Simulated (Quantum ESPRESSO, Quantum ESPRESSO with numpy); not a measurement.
# Band extrema and thermoelectric coefficients of CdF2 (invented, CdI2 type), part 6 of 6

Aim: where do the bands of CdF2 (invented, CdI2 type) have their extrema, how heavy are electrons and holes, and what Seebeck coefficient follows?

Quantum ESPRESSO 7.5; DFT PBE, scalar-relativistic, plane waves, GBRV ultrasoft pseudopotentials.

So far. Step 6 (Bands along a path): The path shows an indirect gap of 3.25 eV (valence top at A, conduction bottom at Γ). The least direct gap is 3.31 eV. Step 7 (Effective masses): The refined gap is 3.255 eV, within a few meV of the value on the ground-state mesh.

**8. Transport from the interpolated bands (continued)**

Rigid bands, constant relaxation time; rows that the mesh does not resolve are left out; y agrees with x. Transport, by row, the first 40 of 48 rows:

| T (K) | doping (cm^-3, + holes) | mu - E_VBM (eV) | S x (uV/K) | S z (uV/K) | sigma/tau x (1/(Ω m s)) | sigma/tau z (1/(Ω m s)) | kappa_e/tau x (W/(m K s)) | kappa_e/tau z (W/(m K s)) | S² sigma/tau x (W/(m K² s)) | S² sigma/tau z (W/(m K² s)) | R_H, B along z (cm³/C) | Lorenz number (1e-8 V²/K²) | conductivity mass (m_e) | minority/majority carriers | mean S with tau ~ 1/DOS (uV/K) |
| --- | --- | --- | --- | --- | --- | --- | --- | --- | --- | --- | --- | --- | --- | --- | --- |
| 300 | -1.00e21 | 3.878 | -17.7 | -16 | 4.97e19 | 3.30e19 | 3.63e14 | 2.40e14 | 1.56e10 | 8.47e9 | -0.00625 | 2.43 | 0.639 | 1.40e-65 | -8 |
| 300 | -3.00e20 | 3.55 | -36.7 | -35.5 | 1.64e19 | 1.15e19 | 1.17e14 | 8.19e13 | 2.20e10 | 1.45e10 | -0.0208 | 2.38 | 0.574 | 1.50e-59 | -21 |
| 300 | -1.00e20 | 3.397 | -72.3 | -71.2 | 5.68e18 | 4.08e18 | 3.83e13 | 2.74e13 | 2.97e10 | 2.07e10 | -0.0625 | 2.25 | 0.547 | 1.70e-56 | -46.9 |
| 300 | -3.00e19 | 3.311 | -139.1 | -137.8 | 1.74e18 | 1.27e18 | 1.07e13 | 7.70e12 | 3.37e10 | 2.41e10 | -0.208 | 2.04 | 0.534 | 1.50e-54 | -100.8 |
| 300 | -1.00e19 | 3.265 | -219.8 | -219.2 | 5.86e17 | 4.27e17 | 3.38e12 | 2.43e12 | 2.83e10 | 2.05e10 | -0.623 | 1.92 | 0.529 | 2.70e-53 | -177.9 |
| 300 | -3.00e18 | 3.228 | -318.2 | -317.7 | 1.76e17 | 1.28e17 | 9.90e11 | 7.13e11 | 1.78e10 | 1.30e10 | -2.07 | 1.87 | 0.527 | 3.90e-52 | -274.7 |
| 300 | -1.00e18 | 3.197 | -411.2 | -410.8 | 5.88e16 | 4.28e16 | 3.28e11 | 2.36e11 | 9.94e9 | 7.23e9 | -6.22 | 1.85 | 0.527 | 3.70e-51 | -367.2 |
| 300 | -1.00e17 | 3.137 | -608.9 | -608.5 | 5.88e15 | 4.29e15 | 3.26e10 | 2.35e10 | 2.18e9 | 1.59e9 | -62.2 | 1.84 | 0.527 | 3.80e-49 | -564.6 |
| 300 | 1.00e17 | 0.2551 | 1051 | 1058 | 8.25e14 | 1.65e14 | 3.18e9 | 8.02e8 | 9.12e8 | 1.85e8 | 50.9 | 1.31 | 4.66 | 3.90e-49 | 994.2 |
| 300 | 1.00e18 | 0.1956 | 852.6 | 859.8 | 8.25e15 | 1.65e15 | 3.18e10 | 8.02e9 | 6.00e9 | 1.22e9 | 5.09 | 1.31 | 4.66 | 3.90e-51 | 795.8 |
| 300 | 3.00e18 | 0.1672 | 757.9 | 765.2 | 2.48e16 | 4.95e15 | 9.54e10 | 2.41e10 | 1.42e10 | 2.90e9 | 1.7 | 1.31 | 4.66 | 4.30e-52 | 701.1 |
| 300 | 1.00e19 | 0.1361 | 654.2 | 661.5 | 8.25e16 | 1.65e16 | 3.18e11 | 8.02e10 | 3.53e10 | 7.22e9 | 0.509 | 1.32 | 4.66 | 3.90e-53 | 597.4 |
| 300 | 3.00e19 | 0.1076 | 559.6 | 566.9 | 2.47e17 | 4.94e16 | 9.53e11 | 2.40e11 | 7.74e10 | 1.59e10 | 0.17 | 1.32 | 4.66 | 4.30e-54 | 502.9 |
| 300 | 1.00e20 | 0.0762 | 456.1 | 463.6 | 8.21e17 | 1.64e17 | 3.17e12 | 8.00e11 | 1.71e11 | 3.53e10 | 0.051 | 1.32 | 4.68 | 3.80e-55 | 399.8 |
| 300 | 3.00e20 | 0.0471 | 362.3 | 370.2 | 2.44e18 | 4.88e17 | 9.44e12 | 2.39e12 | 3.20e11 | 6.69e10 | 0.017 | 1.32 | 4.72 | 4.10e-56 | 306.7 |
| 300 | 1.00e21 | 0.0137 | 261.4 | 270.5 | 7.87e18 | 1.57e18 | 3.07e13 | 7.84e12 | 5.38e11 | 1.15e11 | 0.00518 | 1.33 | 4.88 | 3.40e-57 | 208.7 |
| 600 | -1.00e21 | 3.874 | -34.9 | -31.9 | 4.95e19 | 3.28e19 | 7.10e14 | 4.66e14 | 6.04e10 | 3.34e10 | -0.00624 | 2.38 | 0.641 | 1.80e-32 | -16.3 |
| 600 | -3.00e20 | 3.542 | -71.5 | -69.4 | 1.62e19 | 1.14e19 | 2.20e14 | 1.52e14 | 8.30e10 | 5.47e10 | -0.0208 | 2.25 | 0.579 | 3.80e-29 | -44 |
| 600 | -1.00e20 | 3.382 | -130.1 | -128.1 | 5.61e18 | 4.00e18 | 6.96e13 | 4.91e13 | 9.50e10 | 6.57e10 | -0.0625 | 2.06 | 0.555 | 2.50e-27 | -92.7 |
| 600 | -3.00e19 | 3.278 | -216.7 | -214.8 | 1.71e18 | 1.23e18 | 1.98e13 | 1.41e13 | 8.03e10 | 5.68e10 | -0.208 | 1.92 | 0.545 | 6.30e-26 | -171.5 |
| 600 | -1.00e19 | 3.209 | -305.8 | -304 | 5.74e17 | 4.14e17 | 6.46e12 | 4.59e12 | 5.36e10 | 3.82e10 | -0.624 | 1.87 | 0.542 | 7.20e-25 | -258.1 |
| 600 | -3.00e18 | 3.142 | -407.5 | -405.7 | 1.72e17 | 1.24e17 | 1.92e12 | 1.36e12 | 2.86e10 | 2.05e10 | -2.08 | 1.85 | 0.54 | 8.70e-24 | -358.9 |
| 600 | -1.00e18 | 3.084 | -501.6 | -499.8 | 5.75e16 | 4.15e16 | 6.39e11 | 4.54e11 | 1.45e10 | 1.04e10 | -6.24 | 1.84 | 0.54 | 8.00e-23 | -452.8 |
| 600 | -1.00e17 | 2.964 | -699.8 | -698 | 5.75e15 | 4.15e15 | 6.38e10 | 4.53e10 | 2.82e9 | 2.02e9 | -62.4 | 1.84 | 0.54 | 8.10e-21 | -650.8 |
| 600 | 1.00e17 | 0.5725 | 1116 | 1151 | 5.33e14 | 1.26e14 | 3.03e9 | 1.19e9 | 6.64e8 | 1.66e8 | 71 | 1.01 | 7.1 | 8.10e-21 | - |
| 600 | 1.00e18 | 0.4534 | 917.8 | 952.3 | 5.33e15 | 1.26e15 | 3.03e10 | 1.19e10 | 4.49e9 | 1.14e9 | 7.1 | 1.01 | 7.1 | 8.10e-23 | 915.7 |
| 600 | 3.00e18 | 0.3966 | 823.1 | 857.7 | 1.60e16 | 3.76e15 | 9.08e10 | 3.58e10 | 1.08e10 | 2.77e9 | 2.37 | 1.01 | 7.1 | 9.00e-24 | 821 |
| 600 | 1.00e19 | 0.3343 | 719.4 | 753.9 | 5.33e16 | 1.26e16 | 3.03e11 | 1.19e11 | 2.76e10 | 7.13e9 | 0.71 | 1.01 | 7.1 | 8.10e-25 | 717.3 |
| 600 | 3.00e19 | 0.2775 | 624.7 | 659.3 | 1.60e17 | 3.76e16 | 9.07e11 | 3.58e11 | 6.23e10 | 1.64e10 | 0.237 | 1.01 | 7.1 | 9.00e-26 | 622.7 |
| 600 | 1.00e20 | 0.2151 | 521 | 555.6 | 5.32e17 | 1.25e17 | 3.02e12 | 1.19e12 | 1.44e11 | 3.87e10 | 0.0711 | 1.02 | 7.11 | 8.10e-27 | 519.3 |
| 600 | 3.00e20 | 0.1578 | 426.4 | 461.3 | 1.59e18 | 3.75e17 | 9.06e12 | 3.58e12 | 2.88e11 | 7.98e10 | 0.0238 | 1.02 | 7.15 | 8.90e-28 | 425.4 |
| 600 | 1.00e21 | 0.0938 | 322.9 | 358.7 | 5.20e18 | 1.24e18 | 3.01e13 | 1.19e13 | 5.42e11 | 1.59e11 | 0.00723 | 1.03 | 7.27 | 7.80e-29 | 324.5 |
| 900 | -1.00e21 | 3.867 | -52.1 | -47.4 | 4.93e19 | 3.25e19 | 1.03e15 | 6.66e14 | 1.34e11 | 7.28e10 | -0.00625 | 2.32 | 0.645 | 2.50e-21 | -25 |
| 900 | -3.00e20 | 3.529 | -102.7 | -99.5 | 1.61e19 | 1.12e19 | 3.10e14 | 2.11e14 | 1.69e11 | 1.11e11 | -0.0208 | 2.13 | 0.586 | 6.50e-19 | -66.5 |
| 900 | -1.00e20 | 3.355 | -173.3 | -170.4 | 5.53e18 | 3.91e18 | 9.87e13 | 6.83e13 | 1.66e11 | 1.14e11 | -0.0625 | 1.97 | 0.565 | 1.80e-17 | -129.7 |
| 900 | -3.00e19 | 3.228 | -266.8 | -264.1 | 1.68e18 | 1.20e18 | 2.87e13 | 1.99e13 | 1.20e11 | 8.35e10 | -0.208 | 1.88 | 0.556 | 3.10e-16 | -218.5 |
| 900 | -1.00e19 | 3.132 | -358.3 | -355.7 | 5.62e17 | 4.02e17 | 9.44e12 | 6.58e12 | 7.22e10 | 5.08e10 | -0.625 | 1.85 | 0.554 | 3.20e-15 | -308.5 |
| 900 | -3.00e18 | 3.035 | -461 | -458.3 | 1.69e17 | 1.21e17 | 2.82e12 | 1.96e12 | 3.59e10 | 2.54e10 | -2.08 | 1.84 | 0.553 | 3.80e-14 | -410.5 |
| 900 | -1.00e18 | 2.949 | -555.3 | -552.6 | 5.63e16 | 4.03e16 | 9.39e11 | 6.54e11 | 1.74e10 | 1.23e10 | -6.25 | 1.84 | 0.553 | 3.40e-13 | -504.7 |
| 900 | -1.00e17 | 2.77 | -753.6 | -750.9 | 5.64e15 | 4.03e15 | 9.38e10 | 6.54e10 | 3.20e9 | 2.27e9 | -62.5 | 1.84 | 0.553 | 3.40e-11 | -702.9 |

Mean of the diagonal. The Seebeck coefficient by p-type doping:

| p-type doping (cm^-3) | 300 K (μV/K) | 600 K (μV/K) | 900 K (μV/K) |
| --- | --- | --- | --- |
| 1.0e17 | 1053 | 1128 | 1160 |
| 1.0e18 | 855 | 929 | 962 |
| 3.0e18 | 760 | 835 | 867 |
| 1.0e19 | 657 | 731 | 763 |
| 3.0e19 | 562 | 636 | 669 |
| 1.0e20 | 459 | 532 | 565 |
| 3.0e20 | 365 | 438 | 470 |
| 1.0e21 | 264 | 335 | 366 |

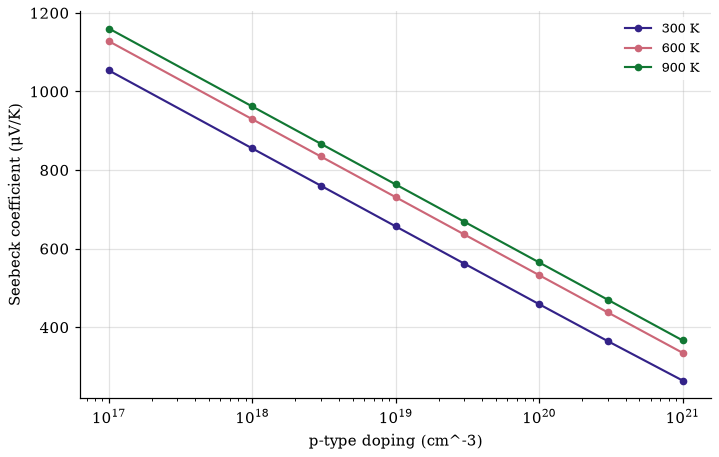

Seebeck coefficient against p-type doping.

The density of states has structure finer than the step of the table below, so its rows give means over 0.5 eV, whole bins alone (the curve runs from -1.5 to 4.74 eV). Peaks (eV: height): -1.22: 6.59, -0.34: 9.69, -0.10: 17.9.

Density of states against energy, zero at the valence-band maximum; means over each step:

| energy (eV) | density of states (states/eV/cell) |
| --- | --- |
| -1.0 | 3.68 |
| -0.5 | 4.41 |
| 0.0 | 4.05 |
| 0.5 | 0 |
| 1.0 | 0 |
| 1.5 | 0 |
| 2.0 | 0 |
| 2.5 | 0 |
| 3.0 | 2.7e-4 |
| 3.5 | 0.0689 |
| 4.0 | 0.156 |

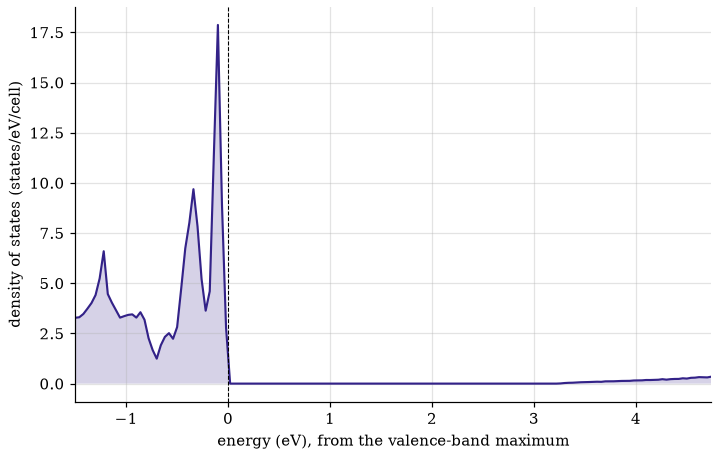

Density of states against energy.

Settings: bands on 18×18×10 points, 1877 star functions (5 a point), sums on 90×90×60; no shift of the gap.

The thermal density-of-states mass of electrons, 0.53 mₑ, agrees with 0.52 mₑ from the curvature and the valley count.

**9. Results**

```yaml
gap: 3.255 eV, indirect
valence_band_maximum: A
conduction_band_minimum: Γ
electron_masses_m: 0.471, 0.471, 0.642
hole_masses_along_100_from_the_top_branch_down_m: 4.44, 0.989
hole_masses_along_001_from_the_top_branch_down_m: 12.4, 12.4
seebeck_coefficient_at_300_k_n_type_1e19_cm_minus3_x_y_z: -220, -220, -219 µV/K
seebeck_coefficient_at_300_k_p_type_1e19_cm_minus3_x_y_z: 654, 654, 662 µV/K
```

**Reading.** CdF2 (invented, CdI2 type) has an indirect gap of 3.25 eV at this level, from A to Γ, with conductivity masses of 0.52 mₑ (from the curvature) for electrons and 4.7 mₑ (thermal average) for holes. The valence top is 2-fold degenerate, so holes have several branches whose masses depend on direction. At 1e20 cm⁻³ and 300 K the power factor over τ is larger for holes, by a factor of 4.7; equal relaxation times are assumed, which favours heavy bands. Between 1e17 and 1e18 cm⁻³ the Seebeck coefficient of holes falls by 198 µV/K, the (k/e) ln 10 = 198 µV/K a decade of a non-degenerate gas. At 300 K and 1e18 cm⁻³ the holes give a Lorenz number of 1.31e-8 V²/K², against 1.86e-8 for one parabolic band: bands that are flat along one direction or narrow against kT pull it down (1.49e-8 in two dimensions). Holes this heavy tend to trap themselves as small polarons, for which band transport fails. Holes in wide-gap halides tend to trap themselves and hop, and such crystals are hard to dope, so the p-type rows are formal. Semilocal functionals usually give gaps that are too small, and light masses that are too light along with them. Spin–orbit coupling is left out, which can shift and split bands of the heavier elements. The structure was built on a prototype and is not known to exist; its stability against other structures was not tested.

Measured cost of this study's runs, whether or not they are used above (Quantum ESPRESSO's pw.x, PBE, CdF2, 3 atoms, cutoff 45 Ry), all on 4 MPI ranks of Arm Neoverse V1, shared host:

| run | k-mesh | dense mesh | runs | wall time |
| --- | --- | --- | --- | --- |
| SCF | 6×6×4 | – | 1 | 3.7 s |
| cell relaxation | 9×9×4 | – | 1 | 95 s |
| SCF | 9×9×4 | – | 1 | 7.9 s |
| states at fixed density | 18×18×10 | 18×18×10 | 1 | 45 s |
| bands at fixed density | – | – | 2 | 11 to 20 s each |

Each time is that of one step. Some steps read the files of earlier runs, which need not all be listed here.

[Launcher and loader lines and one remark on files are left out of these logs.]

[Logs are printed without paths, hosts, clocks, repeated set-up lines and the standing remarks that a program may print on its own settings, such as how far it seeks lower states.]

[Hosts, paths, dates, database ids (printed as entryN), source tags and the programs' standing remarks are cut or masked in the printed files.]
